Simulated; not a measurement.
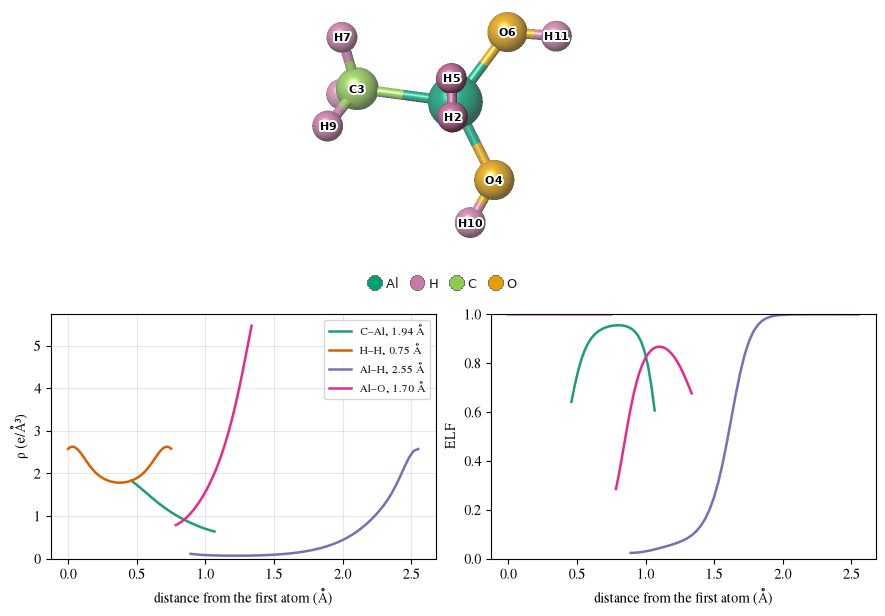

CH5AlO2···H2. Total electron density and ELF along straight lines between neighbouring atoms. The curves leave out the atomic cores. The structure is drawn too.

The product side of a reaction path; geometry: PBE0-D4/def2-TZVP.

The calculation used RKS PBE0-D4/def2-TZVPP.

```xyz
11

Al   -0.5122    0.1941    0.2078
H     0.5984    0.5160   -2.0654
C     0.9084   -0.8916    0.9588
O    -1.7824   -0.4204   -0.7446
H     0.9693    1.0470   -1.6863
O    -0.5902    1.8397    0.6146
H     1.7700   -0.2762    1.2298
H     0.5769   -1.4021    1.8683
H     1.2481   -1.6634    0.2627
H    -1.8835   -1.3449   -0.9608
H    -1.3027    2.4020    0.3150
```

What can be read from the curves?

C–Al (1.94 Å): ρ is about 0.74 e/Å³ halfway; the ELF peaks at about 0.95 between the atoms: a shared but strongly polarised pair.
H–H (0.75 Å): ρ is about 1.8 e/Å³ halfway; the ELF peaks at about 1 between the atoms.
Al1···H2 (2.55 Å): the density falls to about 0.07 e/Å³ on the way; the ELF climbs to about 1 towards the hydrogen.
Al–O (1.70 Å): ρ at the midpoint is about 0.92 e/Å³; the ELF peaks at about 0.85 in the valence shell of O, 0.6 Å from its nucleus, and is about 0.50 at the midpoint.

Timing: a run of the PBE0-D4/def2-TZVPP calculation behind this (11 atoms in its input) took 2.4 s (wall time) on 4 threads of Arm Neoverse V1. The command was `dft run in.yaml --threads 4 --pin off --events-out ev --progress --plain --max-ram 9574MiB`. The host was shared, so the time is rough. The program was a development build.
